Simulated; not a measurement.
# Emission and its phonon sideband, S = 19.3

A model of a colour centre with displaced harmonic modes; the modes are chosen for illustration and stand for no material. The left panel shows six vibrations and how strongly an electronic transition excites each, the right one the spectrum that follows at 300 K. The transition without any vibration lies at 5.463 eV (dashed).

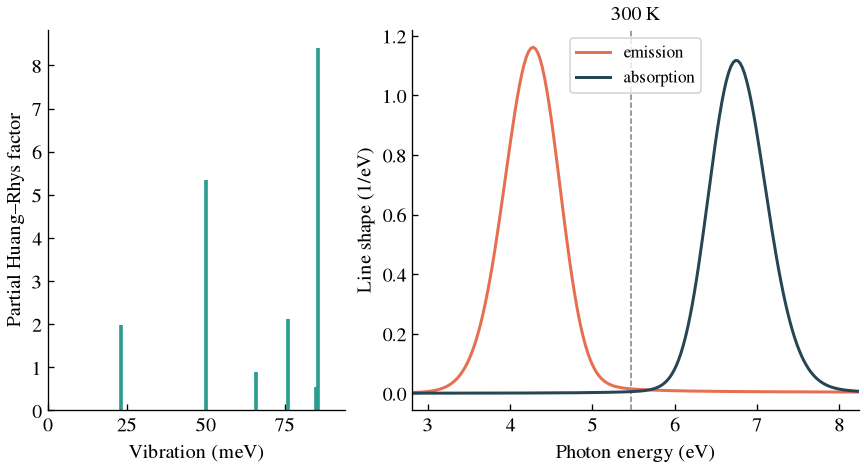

The Huang–Rhys factors add up to 19.29, the mean number of quanta that the transition leaves behind at low temperature. The mode at 85.7 meV carries the largest part of the relaxation energy, which is 1.30 eV in all. At absolute zero the zero-phonon line has a share exp(−19.29) = 4.2 × 10⁻⁹ of the line shape, before the factor of the photon energy that emission and absorption add, so the spectrum is all sideband. Emission peaks at 4.281 eV and absorption at 6.737 eV, on either side of the zero-phonon line.

Unless a measurement is named, the values are calculated.

Measured cost: 0.27 s on 1 thread of Arm Neoverse N1, shared host (sum-sidebands (post-processing)).
